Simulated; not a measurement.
# Layer-resolved density of states of Ba/Mo(100)

The density of states of Ba/Mo(100), projected onto the atoms of each layer (PBE, 6 × 6 k-points in the plane). Symbols along the top name the layers, the dashed line is the Fermi level. The brightest or darkest 1 % of values share one colour.

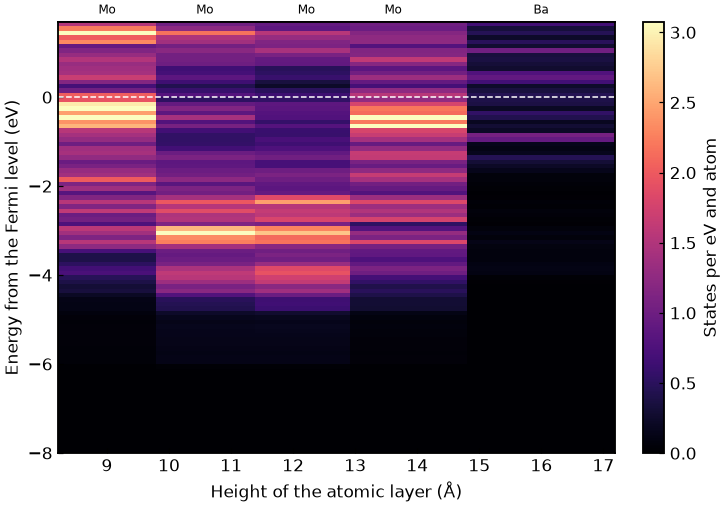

Within 1 eV of the Fermi level the Mo layer at 9.0 Å has the most states, 1.88 per eV and atom, and the Ba layer at 16.0 Å (one atom a cell, where full layers have four) the fewest, 0.47. There is one Ba atom to 39.7 Å² of surface. Ba sits on the upper face alone, in hollows; whether it would rather sit elsewhere isn't told here. The lower face is bare. Only some of the empty bands were computed, so the map stops below the last of them and may lack states near its top.

Cost of the run (relaxation of atoms and DOS, PBE, BaMo16, 17 atoms, k-mesh 6×6×1, cutoff 420 eV): 6.1 min of wall time on 4 threads of Arm Neoverse V1, shared host.
